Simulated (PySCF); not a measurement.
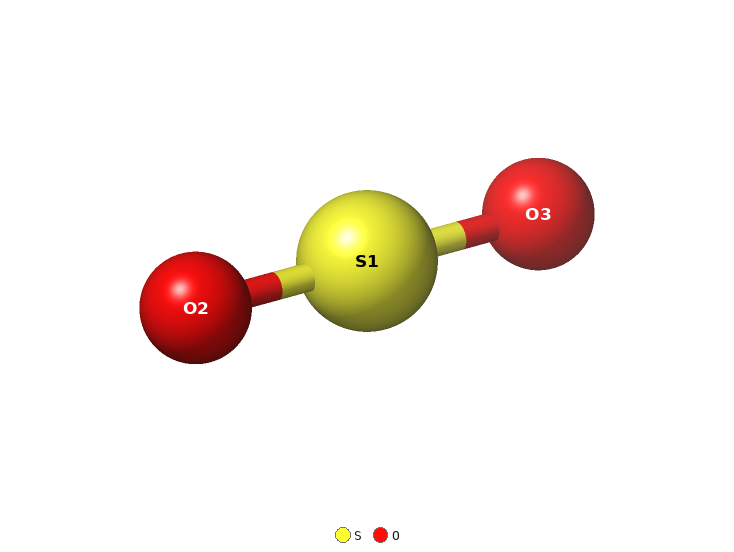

The species has charge +2 and is a spin singlet. The geometry was computed by an optimisation with PBE0/def2-TZVP.

Which atoms are bonded, and how long are the bonds?

```csv
bond,length (Å)
S1–O2,1.395
S1–O3,1.395
```

The calculation behind this (3 atoms in its input) took 5 s on 4 threads (processor not recorded).
